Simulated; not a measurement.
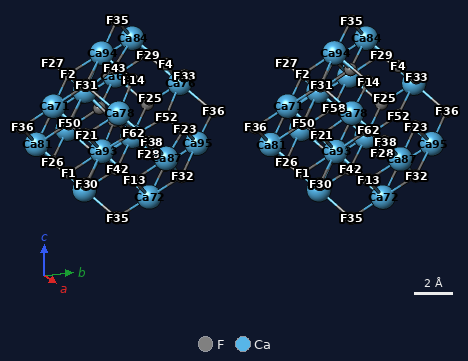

Two geometries of a defect cell of composition F65Ca31 (cell charge −1), drawn at one scale. One is the start of a relaxation, the other its converged end. A ball-and-stick model of the atoms within 5.8 Å of the atom that moves most (axes of the cell of the calculation (origin shifted)), seen slightly off an axis.

These are results of DFT, PBEsol, PAW, plane waves, not measurements. (plane-wave cutoff 420 eV; k-point mesh 1 × 1 × 1; mesh shifted by (0.25, 0.25, 0.25); no spin polarisation; atoms relaxed in a fixed cell; force threshold 0.03 eV/Å; at most 80 steps)

### Which of the two is the end point?

The left one is the relaxed one. The atom that moves furthest is an F atom (0.21 Å along [−1 −1 −1]). Largest moves by element: F 0.21 Å, Ca 0.08 Å. The cell stays as it was. Near-neighbour distances that change, for instance: Ca–F 2.419 → 2.267 Å, Ca–F 2.401 → 2.264 Å, Ca–F 2.379 → 2.268 Å, Ca–F 2.272 → 2.362 Å. Bond angles that change, for instance: Ca–F–Ca 108.7° → 113.9°, Ca–F–Ca 109.1° → 113.5°, Ca–F–Ca 110.0° → 113.6°. The energy falls by 1.317 eV per cell of the calculation in 3 geometry steps. Largest force component: 1.3 eV/Å at the start, 0.0069 eV/Å at the end. The run may lie on a higher electronic state than the lowest, so the end point isn't shown to be the ground-state structure.

Limits of the set-up: the cell is charged, on a uniform background, and energies carry no finite-size correction.

Run time: the PBEsol relaxation behind this (96 atoms in its input) took 15 s (wall time) on one NVIDIA GB300 GPU, with 8 threads of Arm Neoverse V2. Command: `dft run in.yaml --threads 8 --pin off --max-ram 118750MiB --runs-dir r --events-out ev --progress --plain --backend cuda --devices 0,`. The host was shared with other jobs. The program was a development build.
